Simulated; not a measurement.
# H$_{4}$SSi···H$_{2}$O: what the fields show

```
atom    x (Å)    y (Å)    z (Å)
  Si   0.4510  -0.4228  -0.5189
   O  -0.4502  -0.9065   2.5495
   H  -1.3426  -0.8103   2.1894
   H   0.8811  -0.1883  -1.9266
   H   0.7609   0.8048   0.2791
   H  -1.0333  -0.6096  -0.5009
   S   1.5159  -2.1507   0.1524
   H   0.9166  -2.0792   1.3694
   H  -0.1516   0.0065   2.6610
```

Computed with an electronic-structure code, RKS r2SCAN-D4/def2-SVP.

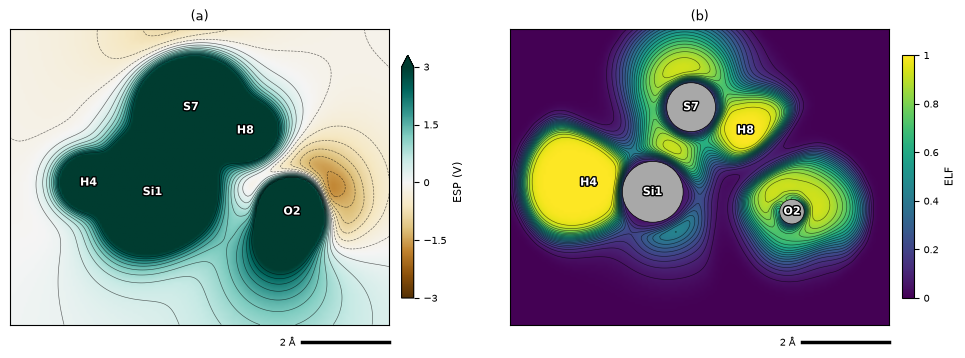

Figure 1. (a) molecular electrostatic potential; (b) electron localisation function on the plane of atoms Si1, S7 and H8. Grey discs cover the atomic cores in the ELF map.

Interpret the plot.

Answer.
- The section cuts through Si, O, H and S sites.
- O2···H8 (2.15 Å): the ELF dips to about 0.10 between them.
- Si–S (2.14 Å): the ELF peaks at about 0.90 between the atoms; a shared electron pair.
- S–H (1.36 Å): the ELF climbs to about 1 towards the hydrogen, as it does in any bond to H.
- Si–H (1.49 Å): the ELF climbs to about 1 towards the hydrogen.
- The ELF also peaks beside O2 and S7, away from the bonds: lone-pair regions.
- Outside the dense part of the complex the potential is most negative (−1.7 V) near O2.

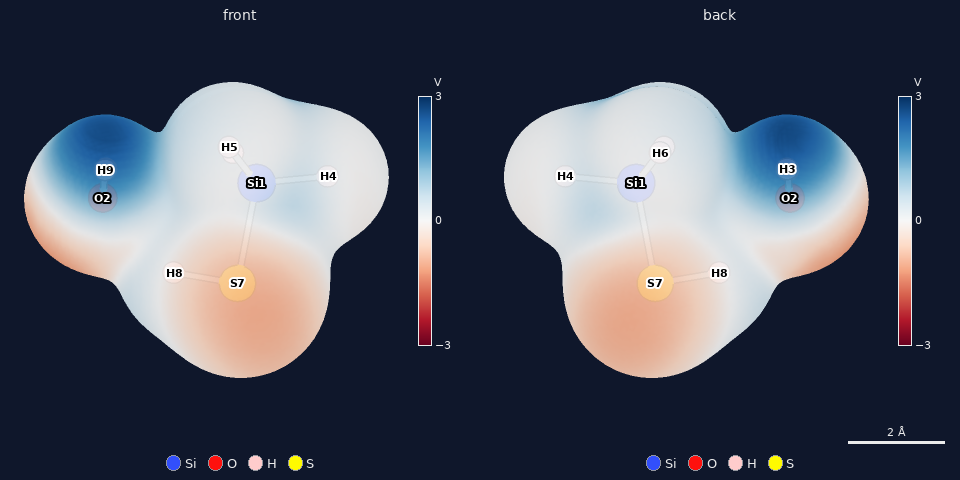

Figure 2. The molecular electrostatic potential painted on the density surface at 0.002 e/bohr³, seen from the front and from behind; red is negative and blue positive.

Describe the electrostatic potential map.

Answer. The most negative region (about −1.2 V) lies over O2, the most positive (about +2.6 V) over H3 and H9. O2 is a likely acceptor of a hydrogen bond.

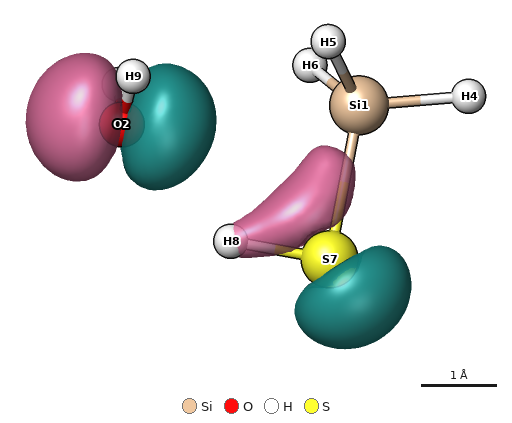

Figure 3. The HOMO−1 at ±0.15 Å⁻³ᐟ² (teal and pink are the two phases), seen across its widest extent.

Describe this orbital and give its energy.

Answer. Its weight (Hirshfeld) is mainly on O2 (about 65 %) and S7 (about 20 %). Its energy is −7.77 eV.

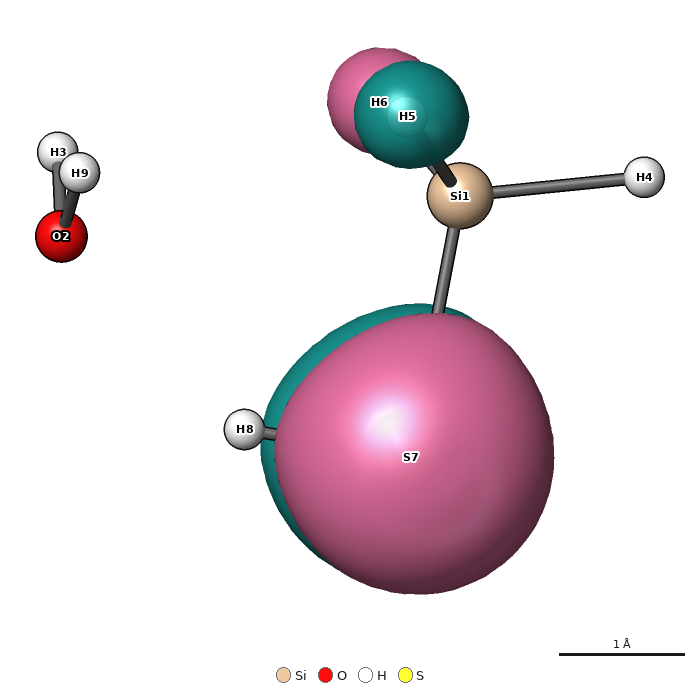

Figure 4. The HOMO at ±0.15 Å⁻³ᐟ² (teal and pink are the two phases), seen across its widest extent.

What is the character of this orbital?

Answer. Its weight (Hirshfeld) is mainly on S7 (about 80 %); largely a lone pair of S7. Its energy is −6.14 eV.

Cost: the r2SCAN-D4/def2-SVP relaxation behind this (9 atoms in its input) took 66 s of wall time on 2 threads of Arm Neoverse V1, with a peak memory of 0.16 GiB. Launch command: `dft run input.yaml --threads 2 --pin off --max-ram 3072MiB --backend cpu --events-out ev --progress --plain --runs-dir out`. The host was shared, so the time is rough. The program was a development build.
